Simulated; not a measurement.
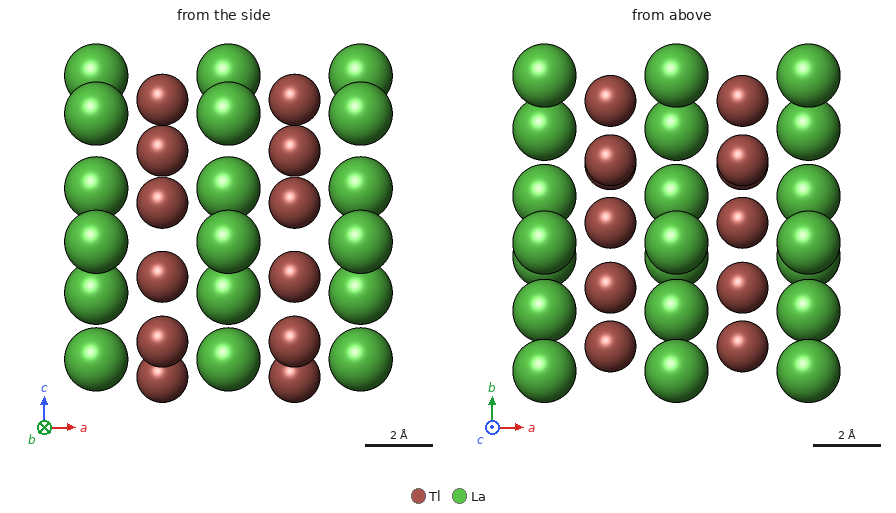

A spheres-only picture of a periodic slab, seen from the side and from above. The surface normal points up in side views; the vacuum is left out. 2×1 cells are drawn in the plane, with atoms at the edges repeated.

The cell holds 6 La, 6 Tl. The slab was cut from bulk LaTl (Pm-3m).

> How far does the slab extend along the normal?

About 9 Å from the lowest to the highest atom.

> On which plane does the slab lie?

(2 1 0).

Theory: DFT PBE, scalar-relativistic, plane waves, PAW. Numerical settings: cutoff 420 eV, a 9×4×1 k-point grid, Gaussian smearing of 0.1 eV, no spin polarisation.

> Give the work function of each face.

2.82 eV at the top and 3.51 eV at the bottom.

Origin of the cell: a structure type filled with these elements by a generator (whether the compound takes this form wasn't checked); a slab was cut from it. The atoms were relaxed in a fixed cell with the program, DFT PBE, scalar-relativistic, plane waves, PAW.

Time and hardware: the PBE relaxation behind this (12 atoms in its input) needed 7.4 min of wall time on 4 threads of Arm Neoverse V2, with a peak memory of 2.3 GiB. The host was shared, and the program was a development build.
